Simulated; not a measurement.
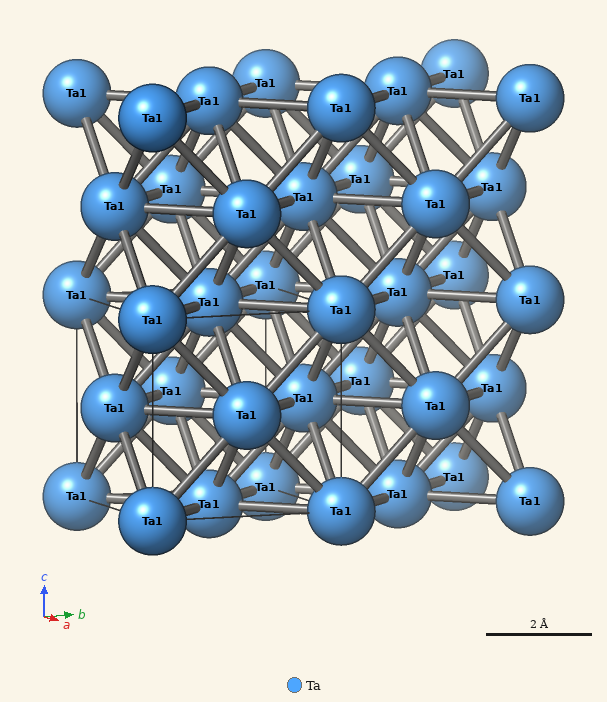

*The input geometry (ball-and-stick view of the cell 4 times as large as that of the calculation, set on its symmetry axes, repeated 1 × 2 × 2, seen slightly off an axis; atoms are numbered from 1 in the order of the input). An atom can appear more than once, as a periodic image.*

Near neighbours in the periodic cell (some may lie outside the picture): Ta has 12 Ta at 2.76 Å.

Single-point calculation of Ta

Ta (Fm-3m, 1 atom in the cell), computed with DFT, PBEsol, PAW with the program's default frozen-core files, scalar-relativistic, no spin polarisation.

Its volume is 0.82 times that of the source entry. It belongs to a series of runs on one base structure; here: volume scaled by 0.818, to set the pressure. Figures and captions count atoms from 1; the log counts them from 0 in places.

The input:
```yaml
crystal:
  lattice:
    - [0.0, 1.9530093415, 1.9530093415]
    - [1.9530093415, 0.0, 1.9530093415]
    - [1.9530093415, 1.9530093415, 0.0]
  atoms:
    - { symbol: Ta, position: [0.0, 0.0, 0.0] }
kpoints:
  mp_grid: { grid: [17, 17, 17] }
scf:
  occupations: { method: fermi_dirac, width: 0.08 }
hamiltonian:
  xc: pbesol
  pseudopotentials: { kind: paw }
output:
  forces: true
  stress: true
  eigenvalues: true
```

Machine: 1 thread of Arm Neoverse V2, 24 GiB of memory available, shared host.

Launched with:
```bash
dft run input.yaml --threads 1 --pin off --max-ram 3584MiB --backend cpu --events-out ev --progress --plain --runs-dir out
```

What the program printed:
```
Engine: dft, aarch64-unknown-linux-gnu
Pseudopotentials: kind: paw
Pseudopotential: Ta, paw, valence charge 13, recommended cutoff 420 eV (normal), Ta.paw
Functional definition: PBEsol
  exchange = pbesol_x
  correlation = pbesol_c
Crystal: 1 atoms, lattice volume = 14.899 Å³
Basis set: ecut = 420 eV, 283 PW (Γ), exchange–correlation on 40×40×40 points (8 copies of the dense FFT grid, shifted against one another)
Bands: 11, of which v1, the nominal top of the filled ones, is band 7 counted from 1 (6 counted from 0)
Symmetry: 48 space group operations
Space group: Fm-3m (ITA 225), of the structure as read, at distance tolerance 2.5e-5 Å
k-points: 165 of 4913
Non-local potential: Ta, projectors of the file, l = 0: 3, l = 1: 2, l = 2: 2, l = 3: 1
PAW form: soft (Blöchl's): semilocal exchange-correlation on the pseudo side does not see the compensation charge
PAW frozen core: Ta, regenerated for the run's functional, and the local potential with it (the file was generated under x = pbe(κ = 0.804, μ = 0.2195149727645171), c = pbe(β = 0.06672455060314922))
PAW one-centre angular grid: Ta, 590 points (default); XC on 64 Gauss nodes
Initial density: superposition of atomic densities (neutral atoms: chi_scale 0, normalization atom), corrected by the library's trained network
Initial wavefunctions: pseudopotential atomic-orbital guess
Functional: x = pbesol(κ = 0.804, μ = 0.12345679012345678), c = pbesol(β = 0.046)
SCF iter   1: F=—  HF=-9805.729389 eV  |F-HF|=—  |Δ(HF+E_count)|=         —  Δρ=4.38e-3  dr2=2.16e-3  ethr=1.77e-3  ⟨swp⟩=5.6  Hψ=10187  notcnv=0
preconditioner: auto → none  [metal: Δε(μ)=0.044 eV  Ē_g=9.788 eV  σ=0.080 eV  W_gap=0.14  n_scr=0 (ndim 8)  ℏωp=21.5 eV  f_vac=0.000  D(μ)=1.04/eV (n_scr^D=14)]
SCF iter   2: F=—  HF=-9805.728579 eV  |F-HF|=—  |Δ(HF+E_count)|=   8.10e-4  Δρ=1.86e-3  dr2=2.98e-4  ethr=1.66e-5  ⟨swp⟩=1.7  Hψ=3405  notcnv=0
SCF iter   3: F=—  HF=-9805.728539 eV  |F-HF|=—  |Δ(HF+E_count)|=   3.99e-5  Δρ=2.61e-4  dr2=3.06e-6  ethr=2.29e-6  ⟨swp⟩=1.8  Hψ=1982  notcnv=0
SCF iter   4: F=—  HF=-9805.728540 eV  |F-HF|=—  |Δ(HF+E_count)|=   2.94e-7  Δρ=3.20e-5  dr2=3.64e-8  ethr=2.35e-8  ⟨swp⟩=1.9  Hψ=2051  notcnv=0
iter 5 did not close the SCF: its close was put off for the readings that it lacked (scf_convergence_deferred on its scf_iter line)
SCF iter   5: F=-9805.728540 eV  HF=-9805.728540 eV  |F-HF|=5.24e-10  |Δ(HF+E_count)|=   2.34e-8  Δρ=2.26e-6  dr2=6.52e-10  ethr=2.80e-10  ⟨swp⟩=2.6  Hψ=2764  notcnv=0
SCF iter   6: F=-9805.728540 eV  HF=-9805.728540 eV  |F-HF|=7.28e-12  |Δ(HF+E_count)|=  3.20e-10  Δρ=2.24e-7  dr2=4.56e-12  ethr=5.01e-12  ⟨swp⟩=1.8  Hψ=5365  notcnv=0
SCF 1 converged in 6 iterations: F = -9805.728540 eV  dr2 = 4.56e-12
  greatest PAW one-centre occupation: 1.000 electrons in one spin orbital (limit 2), on the Ta atom at site 0 (counted from 0), in its partial waves of l = 0
```

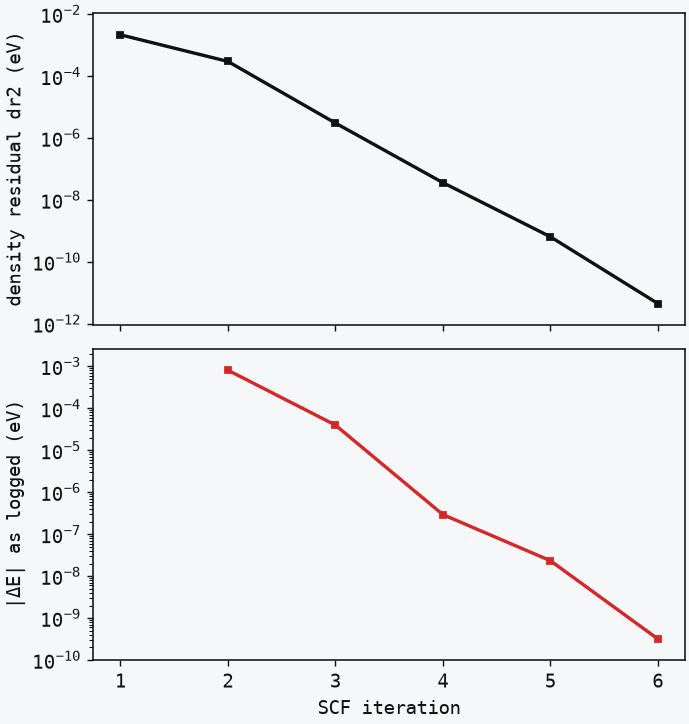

*Convergence of the self-consistent field: density residual dr2 and size of the energy change against the SCF iteration.*

The residual falls at every step.

```
SCF converged after 6 iterations
Free energy (F): -9805.728540 eV
Harris-Foulkes:  -9805.728540 eV  (|F-HF|=7.28e-12)
Internal energy: -9805.706555 eV  (E = F + TS)
E sigma→0 (E₀):  -9805.717548 eV
Entropy (-TS):   -0.021984 eV (-21.984 meV/atom)
Fermi energy:    23.333800 eV
--- Per-component energies (eV) ---
  E_band       = -46.861177
  E_kinetic    = 374.685927
  E_local      = -440.020234  (includes V_loc(G=0)·N_el)
  E_nonlocal   = 20.068428
  E_hartree    = 161.365869
  E_xc         = -219.816132
  E_vxc        = -207.491628  (∫ρ·V_xc dr)
  E_paw        = -8273.966621  (= ΣΔE_a)
  E_vpaw       = -116.835616  (= ΣTr[D̂ρ^β])
  E_aug_tail   = 0.000180  (compensation charges beyond the density's cutoff)
  E_ewald      = -1428.237619
  E_core_change = 0.213646  (= ΣΔE_core)
  E_smearing   = -0.021984  (= −TS)
  E_closure    = 0.000000  (closes the sum)
  Σ components = -9805.728540   (vs F -9805.728540, Δ=0.00e0)
--- Forces (eV/Å), atoms counted from 1 ---
  atom   1  Ta     0.00000000     0.00000000     0.00000000
  max |Σ_I F_I| component: 7.81e-32 eV/Å
--- Stress (GPa, compression-positive) ---
       58.412661       0.000000       0.000000
        0.000000      58.412661       0.000000
        0.000000      -0.000000      58.412661
  P = ⅓ Tr σ = 58.4127 GPa (584.127 kbar)
--- Band table (eV; the first three rows and the last of 165) ---
  k-point 0: bands = ["-43.7978", "-9.3909", "-9.3909", "-9.3909", "14.2747", "23.5472", "23.5472", "23.5472", "27.6248", "27.6248", "35.9741"]
  k-point 1: bands = ["-43.7897", "-9.4730", "-9.4005", "-9.4005", "14.4622", "23.3856", "23.6367", "23.6367", "27.5209", "27.5209", "36.3550"]
  k-point 2: bands = ["-43.7664", "-9.7035", "-9.4278", "-9.4278", "14.9931", "22.9895", "23.8645", "23.8645", "27.2943", "27.2943", "37.3209"]
  k-point 164: bands = ["-43.4719", "-10.8688", "-10.7350", "-10.1821", "19.5616", "21.5649", "22.1824", "25.8012", "31.6821", "35.4037", "36.7664"]
```

Key numbers:

```json
{"quantity": "outcome", "value": "converged"}
{"quantity": "space group (tolerance 0.01 Å)", "value": "Fm-3m (225)"}
{"quantity": "electrons treated", "value": "13"}
{"quantity": "free energy", "value": "−9805.7285 eV"}
{"quantity": "Fermi energy", "value": "23.334 eV"}
{"quantity": "pressure", "value": "58.41 GPa"}
{"quantity": "largest force (length of the vector)", "value": "under 0.001 eV/Å"}
{"quantity": "wall time", "value": "1.3 s"}
{"quantity": "peak memory", "value": "0.26 GiB"}
```

Spin–orbit coupling is left out, which matters for Ta. The cell is under a pressure of 58 GPa at this level, so it is not at its equilibrium volume.
